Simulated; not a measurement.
# Dielectric response of AlAs (110) films, part 5 of 7

How well do thin zincblende AlAs (110) films screen a perpendicular field?

Plane-wave DFT, PBE, built-in PAW (the session's first sound run).

So far, equivalent conductor thickness p/(ε₀AE) (Å): step 6 (response with the atoms held, 10 atoms, units 5) 9.96; step 14 (12 atoms, units 6) 11.8; step 19 (16 atoms, units 8) 15.5; step 22 (16 atoms, units 8, ions relaxed) 15.7; step 27 (18 atoms, units 9) 17.3.

### Step 28. Relaxing the film, 24 atoms, units 12

This step: plane-wave DFT, PBE, built-in PAW.

System of this step: AlAs (110), 12 units. The cell holds 24 atoms: 12 Al and 12 As. Cell: a = 4.002 Å, b = 5.660 Å, c = 40.012 Å, α = 90.0°, β = 90.0°, γ = 90.0°. It derives from AlAs (zincblende AlAs). Vacuum lies along c.

The next thickness, treated alike, so that differences show the interior and the faces cancel.

The input, input.yaml:

```yaml
crystal:
  lattice:
    - [4.00222438, 0.0, 0.0]
    - [0.0, 5.66, 0.0]
    - [0.0, 0.0, 40.0122340983]
  atoms:
    - { symbol: Al, position: [0.5, 0.5, 0.2249312042] }
    - { symbol: As, position: [0.0, 0.75, 0.2249312042] }
    - { symbol: Al, position: [0.0, 0.0, 0.2749437126] }
    - { symbol: As, position: [0.5, 0.25, 0.2749437126] }
    - { symbol: Al, position: [0.5, 0.5, 0.3249562209] }
    - { symbol: As, position: [0.0, 0.75, 0.3249562209] }
    - { symbol: Al, position: [0.0, 0.0, 0.3749687292] }
    - { symbol: As, position: [0.5, 0.25, 0.3749687292] }
    - { symbol: Al, position: [0.5, 0.5, 0.4249812375] }
    - { symbol: As, position: [0.0, 0.75, 0.4249812375] }
    - { symbol: Al, position: [0.0, 0.0, 0.4749937458] }
    - { symbol: As, position: [0.5, 0.25, 0.4749937458] }
    - { symbol: Al, position: [0.5, 0.5, 0.5250062542] }
    - { symbol: As, position: [0.0, 0.75, 0.5250062542] }
    - { symbol: Al, position: [0.0, 0.0, 0.5750187625] }
    - { symbol: As, position: [0.5, 0.25, 0.5750187625] }
    - { symbol: Al, position: [0.5, 0.5, 0.6250312708] }
    - { symbol: As, position: [0.0, 0.75, 0.6250312708] }
    - { symbol: Al, position: [0.0, 0.0, 0.6750437791] }
    - { symbol: As, position: [0.5, 0.25, 0.6750437791] }
    - { symbol: Al, position: [0.5, 0.5, 0.7250562874] }
    - { symbol: As, position: [0.0, 0.75, 0.7250562874] }
    - { symbol: Al, position: [0.0, 0.0, 0.7750687958] }
    - { symbol: As, position: [0.5, 0.25, 0.7750687958] }
kpoints:
  mp_grid: { grid: [8, 6, 1] }
hamiltonian:
  xc: pbe
scf:
  occupations: { method: fixed }
  convergence: { dr2_threshold: 1.0e-09 }
efield:
  axis: 3
  dipole_correction: true
  ramp_position: 0.97
  ramp_width: 0.06
relax:
  f_tol: 0.003
  max_steps: 100
output:
  write_potential: true
  write_density: true
  volumetric_format: npy
```

Command:

```console
$ dft run input.yaml --threads 16 --pin off --max-ram 32768MiB --backend cpu --events-out ev --progress --plain --runs-dir out
```

Numbers of over 12 decimals in the logs are rounded to 6 here.

Output:

```text
[...]
Crystal: 24 atoms, lattice volume = 906.381 Å³
Basis set: ecut = 420 eV, 17815 PW (Γ), exchange–correlation on 54×80×540 points (8 copies of the dense FFT grid, shifted against one another)
Bands: 132, of which v1, the nominal top of the filled ones, is band 108 counted from 1 (107 counted from 0)
Symmetry: 2 space group operations
[...]
- { symbol: Al, position: [0.5, 0.489445, 0.627944] }
    - { symbol: As, position: [0.0, 0.742491, 0.627052] }
    - { symbol: Al, position: [0.0, -0.00973436, 0.677737] }
    - { symbol: As, position: [0.5, 0.245658, 0.679348] }
    - { symbol: Al, position: [0.5, 0.484291, 0.732096] }
    - { symbol: As, position: [0.0, 0.739000, 0.728728] }
    - { symbol: Al, position: [0.0, 0.067028, 0.768178] }
    - { symbol: As, position: [0.5, 0.273941, 0.786577] }
[key lines of the parts left out:]
SCF converged after 7 iterations
Free energy (F): -64733.306784 eV
Fermi energy:    1.792615 eV
Dipole field:    D = -0.000001 V/Å  (p = -0.000005 e·Å, saw-weighted, corrected)
Work function:   Φ+ = 5.2125 eV   Φ− = 5.2125 eV
```

Run time: 1.9 min. Hardware: 16 threads of Arm Neoverse V2, shared host; peak memory 8.3 GiB.

The relaxation took 7 steps and lowered the energy by 1.5 eV; the largest force on the free atoms ends at 0.0011 eV/Å.

The gap is 0.92 eV, with the valence edge 5.21 eV and the conduction edge 4.29 eV under the upper vacuum level.

### Step 29. Single point on the relaxed film, 24 atoms, units 12

The next thickness, treated alike, so that differences show the interior and the faces cancel.

The input, input.yaml:

```yaml
crystal:
  lattice:
    - [4.00222438, 0.0, 0.0]
    - [0.0, 5.66, 0.0]
    - [0.0, 0.0, 40.0122340983]
  atoms:
    - { symbol: Al, position: [0.5, 0.5670284279, 0.2318223348] }
    - { symbol: As, position: [0.0, 0.7739414311, 0.2134228216] }
    - { symbol: Al, position: [0.0, -0.0157085368, 0.2679040439] }
    - { symbol: As, position: [0.5, 0.2389996651, 0.2712720619] }
    - { symbol: Al, position: [0.5, 0.490265616, 0.3222627311] }
    - { symbol: As, position: [0.0, 0.7456578979, 0.3206521444] }
    - { symbol: Al, position: [0.0, -0.0105548464, 0.3720564474] }
    - { symbol: As, position: [0.5, 0.2424908691, 0.3729480372] }
    - { symbol: Al, position: [0.5, 0.490694372, 0.4237695096] }
    - { symbol: As, position: [0.0, 0.7435505911, 0.4232871551] }
    - { symbol: Al, position: [0.0, -0.0096172937, 0.4743284093] }
    - { symbol: As, position: [0.5, 0.2432517104, 0.4746749564] }
    - { symbol: Al, position: [0.5, 0.4903827091, 0.5256715906] }
    - { symbol: As, position: [0.0, 0.7432517145, 0.5253250357] }
    - { symbol: Al, position: [0.0, -0.0093056148, 0.5762304909] }
    - { symbol: As, position: [0.5, 0.2435506037, 0.5767128386] }
    - { symbol: Al, position: [0.5, 0.4894451693, 0.6279435544] }
    - { symbol: As, position: [0.0, 0.7424908871, 0.6270519599] }
    - { symbol: Al, position: [0.0, -0.0097343632, 0.6777372717] }
    - { symbol: As, position: [0.5, 0.2456579171, 0.6793478549] }
    - { symbol: Al, position: [0.5, 0.4842914806, 0.7320959601] }
    - { symbol: As, position: [0.0, 0.7389996833, 0.7287279395] }
    - { symbol: Al, position: [0.0, 0.0670284548, 0.7681776686] }
    - { symbol: As, position: [0.5, 0.2739414545, 0.7865771824] }
kpoints:
  mp_grid: { grid: [8, 6, 1] }
hamiltonian:
  xc: pbe
scf:
  occupations: { method: fixed }
  convergence: { dr2_threshold: 1.0e-09 }
efield:
  axis: 3
  dipole_correction: true
  ramp_position: 0.97
  ramp_width: 0.06
output:
  eigenvalues: true
  write_potential: true
  write_density: true
  volumetric_format: npy
```

Output:

```text
[...]
Crystal: 24 atoms, lattice volume = 906.381 Å³
Basis set: ecut = 420 eV, 17815 PW (Γ)
Bands: 132, of which v1, the nominal top of the filled ones, is band 108 counted from 1 (107 counted from 0)
Symmetry: 2 space group operations
k-points: 20 of 48 (time reversal used)
[...]
k-point 0: bands = [... 104 lower, 1.6567, 1.6688, 1.7594, 1.7926, 3.2553, 3.4770, 3.6276, 3.7261, ... 20 higher]
  k-point 1: bands = [... 104 lower, 1.5093, 1.5126, 1.5616, 1.5679, 3.3867, 3.6021, 3.8790, 4.0822, ... 20 higher]
  k-point 2: bands = [... 104 lower, 1.1634, 1.1676, 1.2757, 1.3084, 3.6992, 3.8364, 4.0947, 4.1122, ... 20 higher]
  k-point 19: bands = [... 104 lower, 0.8682, 0.8682, 1.1737, 1.1738, 3.5252, 3.5252, 4.1756, 4.1757, ... 20 higher]
[key lines of the parts left out:]
SCF converged after 11 iterations
Free energy (F): -64733.307149 eV
Fermi energy:    1.792638 eV
Dipole field:    D = -0.000003 V/Å  (p = -0.000013 e·Å, saw-weighted, corrected)
Work function:   Φ+ = 5.2125 eV   Φ− = 5.2124 eV
```

Wall time 27 s (16 threads); peak memory 8.4 GiB.

The gap is 0.92 eV, with the valence edge 5.21 eV and the conduction edge 4.29 eV under the upper vacuum level.

### Step 30. Single point, 24 atoms, units 12, field 0.05 V/Å

Edit input.yaml of step 29 so:

```diff
@@ -36,3 +36,3 @@
   occupations: { method: fixed }
-  convergence: { dr2_threshold: 1.0e-09 }
+  convergence: { dr2_threshold: 1.0e-10 }
 efield:
@@ -42,4 +42,4 @@
   ramp_width: 0.06
+  amplitude: 0.05
 output:
-  eigenvalues: true
   write_potential: true
```

Output:

```text
[...]
Crystal: 24 atoms, lattice volume = 906.381 Å³
Basis set: ecut = 420 eV, 17815 PW (Γ)
Bands: 132, of which v1, the nominal top of the filled ones, is band 108 counted from 1 (107 counted from 0)
Symmetry: 2 space group operations
k-points: 20 of 48 (time reversal used)
[...]
k-point 0: bands = [... 104 lower, 1.6600, 1.6660, 1.7497, 1.8093, 3.2505, 3.4770, 3.6206, 3.7318, ... 20 higher]
  k-point 1: bands = [... 104 lower, 1.5074, 1.5222, 1.5421, 1.5988, 3.3813, 3.6042, 3.8776, 4.0525, ... 20 higher]
  k-point 2: bands = [... 104 lower, 1.1451, 1.2104, 1.2488, 1.3367, 3.6879, 3.8455, 4.0905, 4.1038, ... 20 higher]
  k-point 19: bands = [... 104 lower, 0.8532, 0.8906, 1.1264, 1.2216, 3.4811, 3.5679, 4.1675, 4.1829, ... 20 higher]
[key lines of the parts left out:]
SCF converged after 15 iterations
Free energy (F): -64733.310709 eV
Fermi energy:    1.809270 eV
Dipole field:    D = 0.028432 V/Å  (p = 0.142417 e·Å, saw-weighted, corrected)
```

Wall time 30 s (16 threads); peak memory 8.3 GiB; 7.7 min of CPU time.

The dipole is 0.142 e·Å, and the gap on the mesh 0.860 eV.

### Step 31. Atoms held, 24 atoms, units 12, field -0.05 V/Å

Edit input.yaml of step 30 so:

```diff
@@ -42,3 +42,3 @@
   ramp_width: 0.06
-  amplitude: 0.05
+  amplitude: -0.05
 output:
```

Output:

```text
[...]
Crystal: 24 atoms, lattice volume = 906.381 Å³
Basis set: ecut = 420 eV, 17815 PW (Γ)
Bands: 132, of which v1, the nominal top of the filled ones, is band 108 counted from 1 (107 counted from 0)
Symmetry: 2 space group operations
k-points: 20 of 48 (time reversal used)
[...]
k-point 0: bands = [... 104 lower, 1.6600, 1.6660, 1.7497, 1.8093, 3.2505, 3.4770, 3.6206, 3.7318, ... 20 higher]
  k-point 1: bands = [... 104 lower, 1.5074, 1.5222, 1.5421, 1.5988, 3.3813, 3.6042, 3.8776, 4.0525, ... 20 higher]
  k-point 2: bands = [... 104 lower, 1.1451, 1.2105, 1.2488, 1.3367, 3.6879, 3.8455, 4.0905, 4.1038, ... 20 higher]
  k-point 19: bands = [... 104 lower, 0.8531, 0.8906, 1.1264, 1.2216, 3.4811, 3.5679, 4.1675, 4.1829, ... 20 higher]
[key lines of the parts left out:]
SCF converged after 15 iterations
Free energy (F): -64733.310709 eV
Fermi energy:    1.809272 eV
Dipole field:    D = -0.028431 V/Å  (p = -0.142408 e·Å, saw-weighted, corrected)
```

Elapsed: 30 s, on 16 threads; peak memory 8.3 GiB.

The dipole is -0.142 e·Å, and the gap on the mesh 0.860 eV.

### Step 32. Response with the atoms held, 24 atoms, units 12

This step: plane-wave DFT, PBE, built-in PAW; response to a field along the normal, atoms held.

Local field over the applied field, running mean. From the potentials at -0.05 and 0.05 V/Å; running mean over 2.001 Å, taken twice. The local field over applied field by z:

| z (Å) | local field over applied field |
| --- | --- |
| 5.0 | 0.984 |
| 7.5 | 0.528 |
| 10.0 | 0.0819 |
| 12.5 | 0.0972 |
| 15.0 | 0.104 |
| 17.5 | 0.104 |
| 20.0 | 0.104 |
| 22.5 | 0.104 |
| 25.0 | 0.104 |
| 27.5 | 0.0972 |
| 30.0 | 0.0819 |
| 32.5 | 0.524 |
| 35.0 | 0.984 |

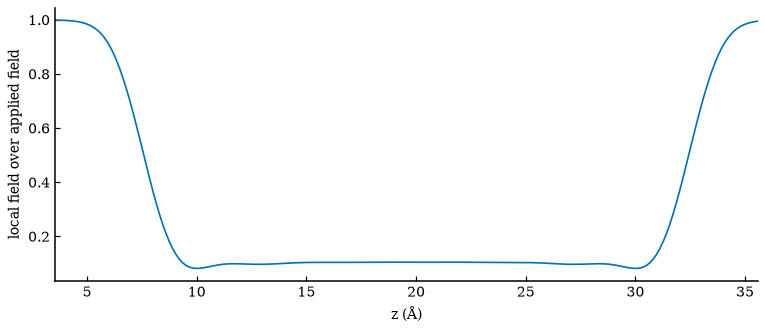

Local field over applied field, plotted against z.

The induced dipole is that of a conductor 22.75 Å thick.

### Step 33. Relaxing in the field, 24 atoms, units 12, field 0.05 V/Å

This step: plane-wave DFT, PBE, built-in PAW.

The same pair of relaxations in the field for this thickness.

Edit input.yaml of step 31 so:

```diff
@@ -42,3 +42,6 @@
   ramp_width: 0.06
-  amplitude: -0.05
+  amplitude: 0.05
+relax:
+  f_tol: 0.0006
+  max_steps: 70
 output:
```

Output:

```text
[...]
Crystal: 24 atoms, lattice volume = 906.381 Å³
Basis set: ecut = 420 eV, 17815 PW (Γ), exchange–correlation on 54×80×540 points (8 copies of the dense FFT grid, shifted against one another)
Bands: 132, of which v1, the nominal top of the filled ones, is band 108 counted from 1 (107 counted from 0)
Symmetry: 2 space group operations
k-points: 20 of 48 (time reversal used)
[...]
- { symbol: Al, position: [0.5, 0.489441, 0.627951] }
    - { symbol: As, position: [0.0, 0.742491, 0.627045] }
    - { symbol: Al, position: [0.0, -0.00969254, 0.677755] }
    - { symbol: As, position: [0.5, 0.245698, 0.679331] }
    - { symbol: Al, position: [0.5, 0.484327, 0.732109] }
    - { symbol: As, position: [0.0, 0.739062, 0.728722] }
    - { symbol: Al, position: [0.0, 0.067105, 0.768199] }
    - { symbol: As, position: [0.5, 0.274067, 0.786571] }
[key lines of the parts left out:]
SCF converged after 8 iterations
Free energy (F): -64733.310413 eV
Fermi energy:    1.804632 eV
Dipole field:    D = 0.028968 V/Å  (p = 0.145099 e·Å, saw-weighted, corrected)
```

It took 57 s on 16 threads; peak memory 8.3 GiB; 15 min of CPU time.

The relaxation took 3 steps and lowered the energy by 6.8e-5 eV; the largest force on the free atoms ends at 1.8e-4 eV/Å.

The dipole is 0.145 e·Å, and the gap on the mesh 0.873 eV.

### Step 34. Relaxing in the field, 24 atoms, units 12, field -0.05 V/Å

The opposite sign, again from the field-free geometry; the difference of the two cancels what relaxes without a field.

Edit input.yaml of step 33 so:

```diff
@@ -42,3 +42,3 @@
   ramp_width: 0.06
-  amplitude: 0.05
+  amplitude: -0.05
 relax:
```

Output:

```text
[...]
Crystal: 24 atoms, lattice volume = 906.381 Å³
Basis set: ecut = 420 eV, 17815 PW (Γ), exchange–correlation on 54×80×540 points (8 copies of the dense FFT grid, shifted against one another)
Bands: 132, of which v1, the nominal top of the filled ones, is band 108 counted from 1 (107 counted from 0)
Symmetry: 2 space group operations
k-points: 20 of 48 (time reversal used)
[...]
- { symbol: Al, position: [0.5, 0.489421, 0.627934] }
    - { symbol: As, position: [0.0, 0.742476, 0.627068] }
    - { symbol: Al, position: [0.0, -0.00974321, 0.677729] }
    - { symbol: As, position: [0.5, 0.245650, 0.679369] }
    - { symbol: Al, position: [0.5, 0.484316, 0.732088] }
    - { symbol: As, position: [0.0, 0.738968, 0.728738] }
    - { symbol: Al, position: [0.0, 0.066981, 0.768159] }
    - { symbol: As, position: [0.5, 0.273827, 0.786587] }
[key lines of the parts left out:]
SCF converged after 8 iterations
Free energy (F): -64733.310413 eV
Fermi energy:    1.804632 eV
Dipole field:    D = -0.028968 V/Å  (p = -0.145099 e·Å, saw-weighted, corrected)
```

It took 57 s on 16 threads; peak memory 8.2 GiB.

The relaxation took 3 steps and lowered the energy by 6.8e-5 eV; the largest force on the free atoms ends at 1.8e-4 eV/Å.

The dipole is -0.145 e·Å, and the gap on the mesh 0.873 eV.

### Step 35. Response with the atoms relaxed, 24 atoms, units 12

This step: plane-wave DFT, PBE, built-in PAW; response to a field along the normal, atoms relaxed.

Local field over the applied field, running mean. From the potentials at -0.05 and 0.05 V/Å; running mean over 2.001 Å, taken twice. Table of local field over applied field by z:

| z (Å) | local field over applied field |
| --- | --- |
| 5.0 | 0.984 |
| 7.5 | 0.540 |
| 10.0 | 0.0371 |
| 12.5 | 0.0882 |
| 15.0 | 0.0858 |
| 17.5 | 0.0840 |
| 20.0 | 0.0869 |
| 22.5 | 0.0839 |
| 25.0 | 0.0858 |
| 27.5 | 0.0880 |
| 30.0 | 0.0374 |
| 32.5 | 0.536 |
| 35.0 | 0.984 |

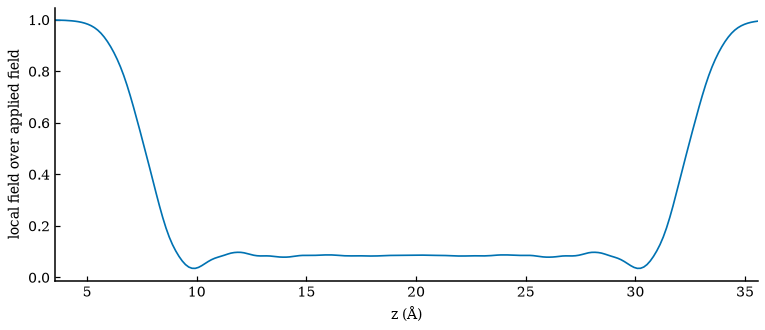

Local field over applied field, plotted against z.

The induced dipole is that of a conductor 23.18 Å thick.

### Step 36. Relaxing the film, 32 atoms, units 16

This step: plane-wave DFT, PBE, built-in PAW.

System of this step: AlAs (110), 16 units. The cell holds 32 atoms: 16 Al and 16 As. Cell: a = 4.002 Å, b = 5.660 Å, c = 48.017 Å, α = 90.0°, β = 90.0°, γ = 90.0°. It derives from AlAs (zincblende AlAs). Vacuum lies along c.

The next thickness, treated alike, so that differences show the interior and the faces cancel.

The input, input.yaml:

```yaml
crystal:
  lattice:
    - [4.00222438, 0.0, 0.0]
    - [0.0, 5.66, 0.0]
    - [0.0, 0.0, 48.0166828614]
  atoms:
    - { symbol: Al, position: [0.5, 0.5, 0.1874348552] }
    - { symbol: As, position: [0.0, 0.75, 0.1874348552] }
    - { symbol: Al, position: [0.0, 0.0, 0.2291102079] }
    - { symbol: As, position: [0.5, 0.25, 0.2291102079] }
    - { symbol: Al, position: [0.5, 0.5, 0.2707855605] }
    - { symbol: As, position: [0.0, 0.75, 0.2707855605] }
    - { symbol: Al, position: [0.0, 0.0, 0.3124609131] }
    - { symbol: As, position: [0.5, 0.25, 0.3124609131] }
    - { symbol: Al, position: [0.5, 0.5, 0.3541362658] }
    - { symbol: As, position: [0.0, 0.75, 0.3541362658] }
    - { symbol: Al, position: [0.0, 0.0, 0.3958116184] }
    - { symbol: As, position: [0.5, 0.25, 0.3958116184] }
    - { symbol: Al, position: [0.5, 0.5, 0.437486971] }
    - { symbol: As, position: [0.0, 0.75, 0.437486971] }
    - { symbol: Al, position: [0.0, 0.0, 0.4791623237] }
    - { symbol: As, position: [0.5, 0.25, 0.4791623237] }
    - { symbol: Al, position: [0.5, 0.5, 0.5208376763] }
    - { symbol: As, position: [0.0, 0.75, 0.5208376763] }
    - { symbol: Al, position: [0.0, 0.0, 0.562513029] }
    - { symbol: As, position: [0.5, 0.25, 0.562513029] }
    - { symbol: Al, position: [0.5, 0.5, 0.6041883816] }
    - { symbol: As, position: [0.0, 0.75, 0.6041883816] }
    - { symbol: Al, position: [0.0, 0.0, 0.6458637342] }
    - { symbol: As, position: [0.5, 0.25, 0.6458637342] }
    - { symbol: Al, position: [0.5, 0.5, 0.6875390869] }
    - { symbol: As, position: [0.0, 0.75, 0.6875390869] }
    - { symbol: Al, position: [0.0, 0.0, 0.7292144395] }
    - { symbol: As, position: [0.5, 0.25, 0.7292144395] }
    - { symbol: Al, position: [0.5, 0.5, 0.7708897921] }
    - { symbol: As, position: [0.0, 0.75, 0.7708897921] }
    - { symbol: Al, position: [0.0, 0.0, 0.8125651448] }
    - { symbol: As, position: [0.5, 0.25, 0.8125651448] }
kpoints:
  mp_grid: { grid: [8, 6, 1] }
hamiltonian:
  xc: pbe
scf:
  occupations: { method: fixed }
  convergence: { dr2_threshold: 1.0e-09 }
efield:
  axis: 3
  dipole_correction: true
  ramp_position: 0.97
  ramp_width: 0.06
relax:
  f_tol: 0.003
  max_steps: 100
output:
  write_potential: true
  write_density: true
  volumetric_format: npy
```

Output:

```text
[...]
Crystal: 32 atoms, lattice volume = 1087.702 Å³
Basis set: ecut = 420 eV, 21403 PW (Γ), exchange–correlation on 54×80×648 points (8 copies of the dense FFT grid, shifted against one another)
Bands: 176, of which v1, the nominal top of the filled ones, is band 144 counted from 1 (143 counted from 0)
Symmetry: 2 space group operations
[...]
- { symbol: Al, position: [0.5, 0.491451, 0.691563] }
    - { symbol: As, position: [0.0, 0.744492, 0.690853] }
    - { symbol: Al, position: [0.0, -0.00769233, 0.733083] }
    - { symbol: As, position: [0.5, 0.247706, 0.734405] }
    - { symbol: Al, position: [0.5, 0.486356, 0.778360] }
    - { symbol: As, position: [0.0, 0.741032, 0.775564] }
    - { symbol: Al, position: [0.0, 0.069067, 0.808430] }
    - { symbol: As, position: [0.5, 0.275979, 0.823758] }
[key lines of the parts left out:]
SCF converged after 7 iterations
Free energy (F): -86311.745611 eV
Fermi energy:    2.569077 eV
Dipole field:    D = -0.000000 V/Å  (p = -0.000003 e·Å, saw-weighted, corrected)
Work function:   Φ+ = 5.2114 eV   Φ− = 5.2113 eV
```

Elapsed: 3.9 min, on 16 threads; peak memory 13 GiB.

Running mean over 2.001 Å of the planar mean; the ramp of the sawtooth is left out. Table of electron's electrostatic potential energy less the highest filled level by z:

| z (Å) | electron's electrostatic potential energy less the highest filled level (eV) |
| --- | --- |
| 5.0 | 5.21 |
| 7.5 | 3.02 |
| 10.0 | -1.87 |
| 12.5 | -1.13 |
| 15.0 | -1.23 |
| 17.5 | -1.19 |
| 20.0 | -1.19 |
| 22.5 | -1.20 |
| 25.0 | -1.24 |
| 27.5 | -1.20 |
| 30.0 | -1.20 |
| 32.5 | -1.18 |
| 35.0 | -1.18 |
| 37.5 | -1.88 |
| 40.0 | 1.39 |
| 42.5 | 5.19 |

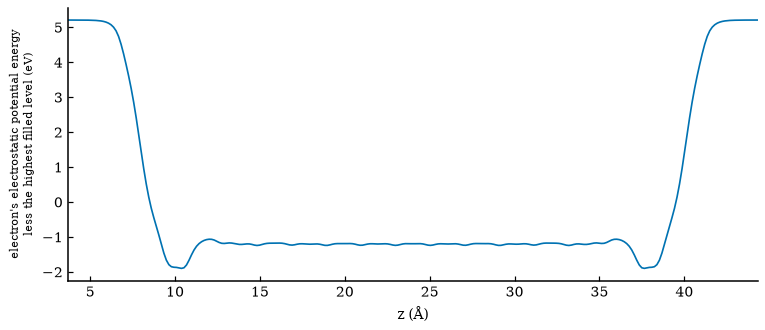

Electron's electrostatic potential energy less the highest filled level, plotted against z.

The relaxation took 7 steps and lowered the energy by 1.5 eV; the largest force on the free atoms ends at 6.3e-4 eV/Å.

The gap is 0.92 eV, with the valence edge 5.21 eV and the conduction edge 4.29 eV under the upper vacuum level.

(Continued in part 6 of 7.)

[Logs are printed without paths, hosts, clocks, repeated set-up lines and the standing remarks that a program may print on its own settings, such as how far it seeks lower states.]

[Hosts, paths, dates, database ids (printed as entryN), source tags and the programs' standing remarks are cut or masked in the printed files.]

[Maps of the electrostatic potential energy from the program leave out the sawtooth potential of an applied field or a dipole correction, so their vacuum need not be flat; planar profiles and work functions include it.]
